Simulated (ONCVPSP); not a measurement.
# Cr: pseudopotential generation

- system: chromium (Cr, Z = 24), core [Ar], reference valence 3d5 (an ion of charge +1), valence charge 6.
- method: ONCV potential, PBE, non-relativistic, made with ONCVPSP 4.0.1

### Outcome

| quantity | value |
| --- | --- |
| outcome | ended with an error |
| hardware | 1 CPU thread, shared host |
| wall time | 0.51 s |

### Diagnosis

The generator stopped with the message “ERROR pspot: first pseudo wave function has node, program will stop”. In words: the optimised pseudo-wave of the first projector has a node, so the radial equation cannot be inverted for a potential. It was at work on the s channel when it stopped.

### The input
```
# ATOM AND REFERENCE CONFIGURATION
# atsym  z   nc   nv     iexc    psfile
  Cr 24.00    5    1        4      upf
#
#   n    l    f
    1    0    2.00
    2    0    2.00
    2    1    6.00
    3    0    2.00
    3    1    6.00
    3    2    5.00
#
# PSEUDOPOTENTIAL AND OPTIMIZATION
# lmax
    2
#
#   l,   rc,      ep,       ncon, nbas, qcut
    0    1.25    0.35    4    8    4.10
    1    1.35    0.04    3    7    6.30
    2    1.15    0.00    3    8   12.30
#
# LOCAL POTENTIAL
# lloc, lpopt,  rc(5),   dvloc0
    4    5    0.95    1.00
#
# VANDERBILT-KLEINMAN-BYLANDER PROJECTORs
# l, nproj, debl
    0    2    0.90
    1    2    3.10
    2    2    1.50
#
# MODEL CORE CHARGE
# icmod, fcfact, rcfact
    1    0.55    0.00
#
# LOG DERIVATIVE ANALYSIS
# epsh1, epsh2, depsh
   -2.00    5.00    0.02
#
# OUTPUT GRID
# rlmax, drl
    6.00    0.01
#
# TEST CONFIGURATIONS
# ncnf
    4
# nvcnf
#   n    l    f
    2
    3    2    5.00
    4    0    1.00
#
    1
    3    2    4.00
#
    1
    3    2    3.00
#
    3
    3    2    4.00
    4    0    1.00
    4    1    1.00
#
```

The log's header says scalar-relativistic, as this program prints it for non-relativistic runs too.

Command:
```bash
oncvpspnr.x < Cr.dat > Cr.out
```

### The program's output (extracts)
```
ONCVPSP  (Optimized Norm-Conservinng Vanderbilt PSeudopotential)
scalar-relativistic version 4.0.1

#   n    l    f        energy (Ha)
    1    0    2.00    -2.1465422E+02
    2    0    2.00    -2.4421761E+01
    2    1    6.00    -2.0790481E+01
    3    0    2.00    -2.9210696E+00
    3    1    6.00    -1.9150573E+00
    3    2    5.00    -3.6500428E-01

Reference configufation results
  iterations    30
  all-electron total energy (Ha)   -1.04378095D+03

Begin loop to  construct optimized pseudo wave functions
and semi-local pseudopoentials for all angular momenta

   Wellstate for l =  0  n =  5
     eigenvalue =   0.3500
     asymptotic potential =   0.8500
     half-point radius =  4.9405

   Wellstate for l =  0  n =  5
     eigenvalue =   1.2500
     asymptotic potential =   1.7500
     half-point radius =  3.0638

Calculating optimized projector #   1

 for l=   0

    Fraction of norm inside rc  0.028569
    Optimizing pswf for qcut=   4.10 a_B^-1,  ecut=   8.41 Ha
    Residual kinetic energy error=  6.74D-02 Ha
 ERROR pspot:  first pseudo wave function has node,          program will stop
 ERROR pspot: try changing psp parameters for this l
```

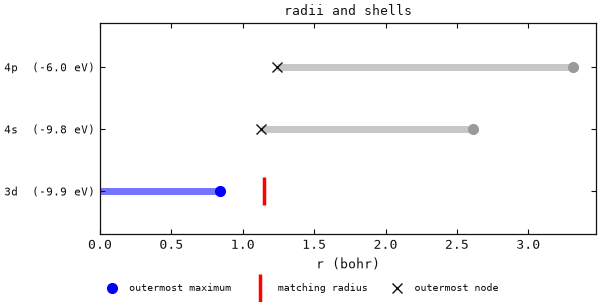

**Figure 1.** Outer shells of the all-electron reference atom: each bar runs from the outermost node (or the nucleus) to the outermost maximum of u(r); the tick is the radius chosen for the pseudo-wave. Shells without a tick have no pseudo-wave of their own. Levels, nodes and maxima are from ld1.x, non-relativistic.

- Radii against the shells: 3d: 1.15 bohr, outside the maximum.
